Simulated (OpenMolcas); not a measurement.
# CH8BNSi (SMILES BN(C)[SiH3]), step by step

We compute the energy (HF/ANO-R0), then a single-point energy (CASSCF(2,2)/ANO-R1), then an energy scan (CASPT2(2,2)/ANO-R1), then an energy scan (SC-NEVPT2(2,2)/ANO-R1), then the energy along one coordinate (MC-PDFT[tPBE](2,2)/ANO-R1) of CH8BNSi. 

The calculation is run with OpenMolcas 26.06.

## 1. The molecule

CH8BNSi has 12 atoms, charge 0, and is taken as a singlet. SMILES: `BN(C)[SiH3]`. The shape is that of a PBE0-D4/def2-TZVP optimisation.

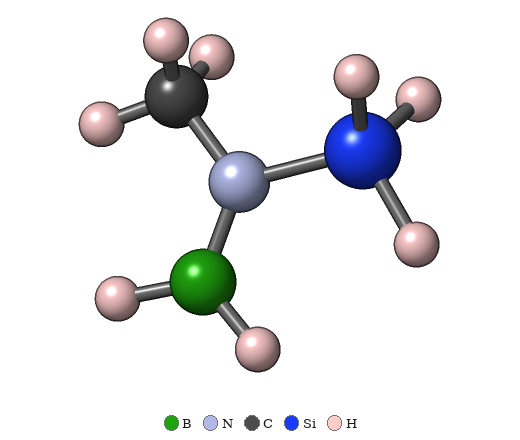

Viewed from a chosen angle; boron green, nitrogen light blue, carbon dark grey, silicon blue, hydrogen pink.

## 2. The energy at HF/ANO-R0 (sfX2C) (run 1)

File input.xyz:

```xyz
12

B      0.889800     0.833600     1.104200
N      0.070800     0.136300     0.215000
C     -1.362600    -0.009500     0.440600
Si     0.692900    -0.617800    -1.237300
H      2.061000     0.924100     0.872700
H      0.404800     1.328800     2.083400
H     -1.643400     0.494400     1.365400
H     -1.938000     0.428000    -0.381600
H     -1.644100    -1.064500     0.520900
H      0.397600    -2.076100    -1.200500
H      2.150200    -0.383200    -1.324900
H     -0.002200    -0.049200    -2.424100
```

File step1.input:

```
&GATEWAY
  Coord = input.xyz
  Basis = ANO-R0
  Group = NoSym

&SEWARD

&SCF
  PrOrbitals = 0

&LOCALISATION
  Occupied
  Freeze
  Pipek-Mezey

&LOCALISATION
  FileOrb = $Project.LocOrb
  Virtual
  Pipek-Mezey
```

Started as:

```
$ export MOLCAS_MEM=1860
$ pymolcas step1.input > step1.log
```

Log:

```text
--- Start Module: gateway ---
[...]
--- Stop Module: gateway /rc=_RC_ALL_IS_WELL_ ---
[...]
      Basis functions           32
[...]
       Convergence after  11 Iterations
[...]
::    Total SCF energy                               -410.4552807075
[...]
      Total spin, S                                     0.0000000000
[...]
      Total electronic charge=   40.000000
      Total            charge=   -0.000000
[...]
      Dipole Moment (debye):
      Origin of the operator (angstrom)=    0.1862   -0.0919   -0.2006
                   X= -1.9819E+00               Y= -7.1826E-01               Z= -5.4538E-01           Total=  2.1774E+00
      Quadrupole Moment (debye*angstrom):
[...]
--- Start Module: localisation ---
[...]
--- Stop Module: localisation /rc=_RC_ALL_IS_WELL_ ---
--- Start Module: localisation ---
[...]
--- Stop Module: localisation /rc=_RC_ALL_IS_WELL_ ---
[...]
```

Wall time 5.4 s (1 thread of Intel Xeon Platinum 8259CL at 2.50GHz (Skylake/Cascade Lake), shared host); peak memory 0.38 GiB.

## 3. The energy at CASSCF(2,2)/ANO-R1 (sfX2C, RICD fitting) (run 2)

input.xyz is that of step 2.

File step2.input:

```
* CH8BNSi CASSCF

&gateway
 coord=input.xyz
 basis=ANO-R0
 group=NoSym

&seward

&rasscf
 fileorb=$CurrDir/step1.LocOrb
 alter=2
 1 12 20
 1 21 31
 spin=1
 nactel=2 0 0
 inactive=19
 ras2=2
 orblisting=Nothing
>>> COPY $Project.RunFile RUNFIL1
>>> COPY $Project.RasOrb INPORB

&gateway
 coord=input.xyz
 basis=ANO-R1
 group=NoSym
 ricd

&seward
>>> COPY $Project.RunFile RUNFIL2

&expbas

&rasscf
 fileorb=$Project.ExpOrb
 spin=1
 nactel=2 0 0
 inactive=19
 ras2=2
 orblisting=Nothing
 orbappear=Compact
```

Started as:

```
$ export MOLCAS_MEM=1860
$ pymolcas step2.input > step2.log
```

Log:

```text
--- Start Module: gateway ---
[...]
      Basis functions           32
[...]
      Number of active orbitals                  2
[...]
      Spin quantum number                      0.0
[...]
      Active orbitals                            2
[...]
      Number of CSFs                             3
[...]
      Number of root(s) required                 1
[...]
      Convergence after 11 iterations
[...]
      printout of CI-coefficients larger than  0.05 for root  1
      energy=    -410.472188
      conf/sym  11     Coeff  Weight
             1  20   0.99502 0.99007
             3  02  -0.09964 0.00993
      Natural orbitals and occupation numbers for root  1
      sym 1:   1.980146   0.019854
      ************************************************************************************************************************
      *                                                    Final results                                                     *
[...]
::    RASSCF root number  1 Total energy:   -410.47218787
[...]
      Basis functions          100
[...]
      Convergence after 13 iterations
[...]
      Natural orbitals and occupation numbers for root  1
      sym 1:   1.982603   0.017397
      ************************************************************************************************************************
      *                                                    Final results                                                     *
[...]
::    RASSCF root number  1 Total energy:   -411.34526065
[...]
      Total electronic charge=   40.000000
      Total            charge=   -0.000000
[...]
      Dipole Moment (debye):
      Origin of the operator (angstrom)=    0.1862   -0.0919   -0.2006
                   X= -1.0443E+00               Y= -4.3010E-01               Z= -3.7296E-01           Total=  1.1894E+00
      Quadrupole Moment (debye*angstrom):
[...]
```

It took 20 s on 1 thread of Intel Xeon Platinum 8259CL at 2.50GHz (Skylake/Cascade Lake), shared host; peak memory 0.38 GiB.

## 4. The energy along one coordinate at CASPT2(2,2)/ANO-R1 (sfX2C, RICD fitting, ipea shift 0.25 Eh, pt2 variant SS) (run 3)

File step3.inp:

```
>>> COPY $CurrDir/step2.RasOrb $Project.RasOrb
>>> ForEach K in (1, 2, 3, 4, 5, 6, 7, 8, 9)

&GATEWAY
 Coord=$CurrDir/point$K.xyz
 Basis=ANO-R1
 Group=NoSym
 RICD

&SEWARD

&RASSCF
 FileOrb=$Project.RasOrb
 Spin=1
 Nactel=2 0 0
 Inactive=19
 Ras2=2
 OrbListing=Nothing
 OrbAppear=Compact

&CASPT2
 Imaginary=0.2
 Frozen=8
>>> EndDo
```

Started as:

```
$ export MOLCAS_MEM=1860
$ pymolcas step3.inp > step3.log
```

Log:

```text
[...]
      Basis functions          100
[...]
      Number of active orbitals                  2
[...]
      Spin quantum number                      0.0
[...]
      Active orbitals                            2
[...]
      Number of CSFs                             3
[...]
      Number of root(s) required                 1
[...]
      Convergence after 11 iterations
[...]
      printout of CI-coefficients larger than  0.05 for root  1
      energy=    -411.322544
      conf/sym  11     Coeff  Weight
             1  20   0.99746 0.99493
             3  02  -0.07119 0.00507
      Natural orbitals and occupation numbers for root  1
      sym 1:   1.989865   0.010135
      ************************************************************************************************************************
      *                                                    Final results                                                     *
[...]
::    RASSCF root number  1 Total energy:   -411.32254362
[...]
::    CASPT2 Root  1     Total energy:   -411.82131103
[...]
      Convergence after 11 iterations
[...]
      Natural orbitals and occupation numbers for root  1
      sym 1:   1.982624   0.017376
      ************************************************************************************************************************
      *                                                    Final results                                                     *
[...]
      Convergence after 12 iterations
[...]
      Convergence after 11 iterations
[...]
      Convergence after 13 iterations
[...]
::    RASSCF root number  1 Total energy:   -411.19469533
[...]
::    CASPT2 Root  1     Total energy:   -411.66582691
[...]
      Convergence after 10 iterations
[...]
::    RASSCF root number  1 Total energy:   -411.19306801
[...]
      Reference weight:           0.85025
[...]
::    CASPT2 Root  1     Total energy:   -411.66239342
[...]
```

Wall time 2.1 min (1 thread of Intel Xeon Platinum 8259CL at 2.50GHz (Skylake/Cascade Lake), shared host); peak memory 0.086 GiB.

The scan, from its lowest point:

| C3–N2 (Å) | energy (kJ/mol) |
| --- | --- |
| 1.313 | 50.9 |
| 1.458 | 0.0 |
| 1.604 | 22.8 |
| 1.823 | 108.6 |
| 2.115 | 234.0 |
| 2.479 | 351.9 |
| 2.917 | 427.0 |
| 3.500 | 459.1 |
| 4.375 | 468.2 |

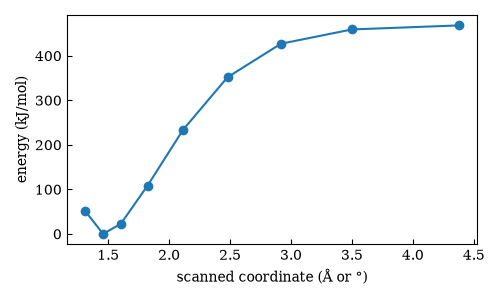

Energy along the scan.

## 5. The energy along one coordinate at SC-NEVPT2(2,2)/ANO-R1 (sfX2C, RICD fitting, pt2 variant SC-NEVPT2) (run 4)

File step4.input:

```
* CH8BNSi NEVPT2
>>> EXPORT MOLCAS_PRINT=2
>>> COPY $CurrDir/step2.RasOrb $Project.RasOrb
>>> ForEach K in (1, 2, 3, 4, 5, 6, 7, 8, 9)
&GATEWAY
COORD=$CurrDir/point$K.xyz
BASIS=ANO-R1
GROUP=NoSym
RICD
&SEWARD
&RASSCF
FILEORB=$Project.RasOrb
SPIN=1
NACTEL=2 0 0
INACTIVE=19
RAS2=2
ORBLISTING=Nothing
ORBAPPEAR=Compact
&CASPT2
SC-NEVPT2
FROZEN=8
>>> EndDo
```

Started as:

```
$ export MOLCAS_MEM=1860
$ pymolcas step4.input > step4.log
```

Log:

```text
--- Start Module: gateway ---
[...]
      Basis functions          100
[...]
      Number of active orbitals                  2
[...]
      Spin quantum number                      0.0
[...]
      Active orbitals                            2
[...]
      Number of CSFs                             3
[...]
      Number of root(s) required                 1
[...]
      Convergence after 11 iterations
[...]
      printout of CI-coefficients larger than  0.05 for root  1
      energy=    -411.322544
      conf/sym  11     Coeff  Weight
             1  20   0.99746 0.99493
             3  02  -0.07119 0.00507
      Natural orbitals and occupation numbers for root  1
      sym 1:   1.989865   0.010135
      ************************************************************************************************************************
      *                                                    Final results                                                     *
[...]
::    RASSCF root number  1 Total energy:   -411.32254362
[...]
::    SC-NEVPT2 Root  1     Total energy:   -411.81638344
[...]
      Convergence after 11 iterations
[...]
      Natural orbitals and occupation numbers for root  1
      sym 1:   1.982624   0.017376
      ************************************************************************************************************************
      *                                                    Final results                                                     *
[...]
      Convergence after 12 iterations
[...]
      Convergence after 11 iterations
[...]
      Convergence after 13 iterations
[...]
::    RASSCF root number  1 Total energy:   -411.19469533
[...]
::    SC-NEVPT2 Root  1     Total energy:   -411.66001749
[...]
      Convergence after 10 iterations
[...]
::    RASSCF root number  1 Total energy:   -411.19306801
[...]
::    SC-NEVPT2 Root  1     Total energy:   -411.65704397
[...]
```

It took 2 min on 1 thread of Intel Xeon Platinum 8259CL at 2.50GHz (Skylake/Cascade Lake), shared host; peak memory 0.086 GiB.

The scan, from its lowest point:

| C3–N2 (Å) | energy (kJ/mol) |
| --- | --- |
| 1.313 | 55.0 |
| 1.458 | 0.0 |
| 1.604 | 19.2 |
| 1.823 | 102.0 |
| 2.115 | 229.1 |
| 2.479 | 353.9 |
| 2.917 | 433.5 |
| 3.500 | 465.5 |
| 4.375 | 473.3 |

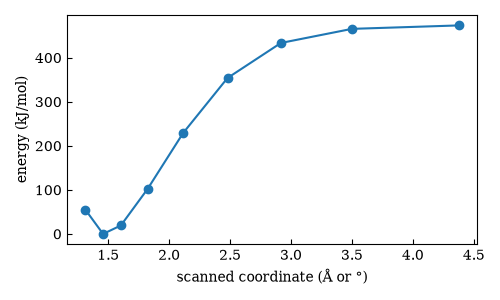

Energy along the scan.

## 6. An energy scan at MC-PDFT[tPBE](2,2)/ANO-R1 (sfX2C, RICD fitting) (run 5)

File step5.input:

```
>>> EXPORT MOLCAS_PRINT=2
>>> COPY $CurrDir/step2.RasOrb $Project.RasOrb
>>> ForEach K in (1, 2, 3, 4, 5, 6, 7, 8, 9)

&GATEWAY
 COORD=$CurrDir/point$K.xyz
 BASIS=ANO-R1
 GROUP=NoSym
 RICD

&SEWARD

&RASSCF
 FILEORB=$Project.RasOrb
 SPIN=1
 NACTEL=2 0 0
 INACTIVE=19
 RAS2=2
 ORBLISTING=Nothing
 ORBAPPEAR=Compact

&MCPDFT
 KSDFT=T:PBE
>>> EndDo
```

Started as:

```
$ export MOLCAS_MEM=1860
$ pymolcas step5.input > step5.log
```

Log:

```text
--- Start Module: gateway ---
[...]
      Basis functions          100
[...]
      Number of active orbitals                  2
[...]
      Spin quantum number                      0.0
[...]
      Active orbitals                            2
[...]
      Number of CSFs                             3
[...]
      Number of root(s) required                 1
[...]
      Convergence after 11 iterations
[...]
      printout of CI-coefficients larger than  0.05 for root  1
      energy=    -411.322544
      conf/sym  11     Coeff  Weight
             1  20   0.99746 0.99493
             3  02  -0.07119 0.00507
      Natural orbitals and occupation numbers for root  1
      sym 1:   1.989865   0.010135
      ************************************************************************************************************************
      *                                                    Final results                                                     *
[...]
::    RASSCF root number  1 Total energy:   -411.32254362
[...]
::    MCPDFT root number  1 Total energy:   -412.35918992
[...]
      Convergence after 11 iterations
[...]
      Natural orbitals and occupation numbers for root  1
      sym 1:   1.982624   0.017376
      ************************************************************************************************************************
      *                                                    Final results                                                     *
[...]
      Convergence after 12 iterations
[...]
      Convergence after 11 iterations
[...]
      Convergence after 13 iterations
[...]
::    RASSCF root number  1 Total energy:   -411.19469533
[...]
::    MCPDFT root number  1 Total energy:   -412.19286380
[...]
      Convergence after 10 iterations
[...]
::    RASSCF root number  1 Total energy:   -411.19306801
[...]
::    MCPDFT root number  1 Total energy:   -412.19012047
[...]
```

Run time: 2.4 min. Hardware: 1 thread of Intel Xeon Platinum 8259CL at 2.50GHz (Skylake/Cascade Lake), shared host; peak memory 0.086 GiB.

The scan, from its lowest point:

| C3–N2 (Å) | energy (kJ/mol) |
| --- | --- |
| 1.313 | 48.1 |
| 1.458 | 0.0 |
| 1.604 | 23.3 |
| 1.823 | 109.2 |
| 2.115 | 237.5 |
| 2.479 | 364.8 |
| 2.917 | 450.1 |
| 3.500 | 484.8 |
| 4.375 | 492.0 |

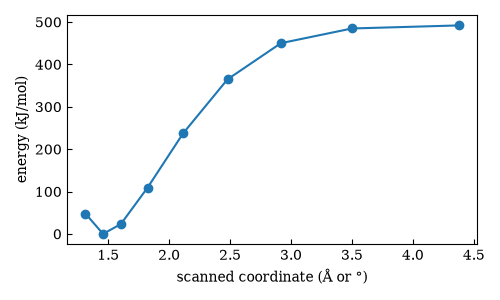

Energy along the scan.

## 7. Results

| quantity | value |
| --- | --- |
| run 1, HF/ANO-R0: total energy | -410.45528 Eh |
| run 1, HF/ANO-R0: dipole moment | 2.18 D |
| run 1, HF/ANO-R0: HOMO energy | -12.51 eV |
| run 1, HF/ANO-R0: LUMO energy | 2.50 eV |
| run 1, HF/ANO-R0: HOMO–LUMO gap | 15.01 eV |
| run 2, CASSCF(2,2)/ANO-R1: total energy | -411.34526 Eh |
| run 2, CASSCF(2,2)/ANO-R1: dipole moment (CASSCF density) | 1.19 D |
| run 3, CASPT2(2,2)/ANO-R1: lowest energy of the scan | -411.84070 Eh |
| run 4, SC-NEVPT2(2,2)/ANO-R1: lowest energy of the scan | -411.83731 Eh |
| run 5, MC-PDFT[tPBE](2,2)/ANO-R1: lowest energy of the scan | -412.37751 Eh |

Mulliken charges (run 1, HF/ANO-R0) run from -0.78 on C3 to +0.35 on Si4.
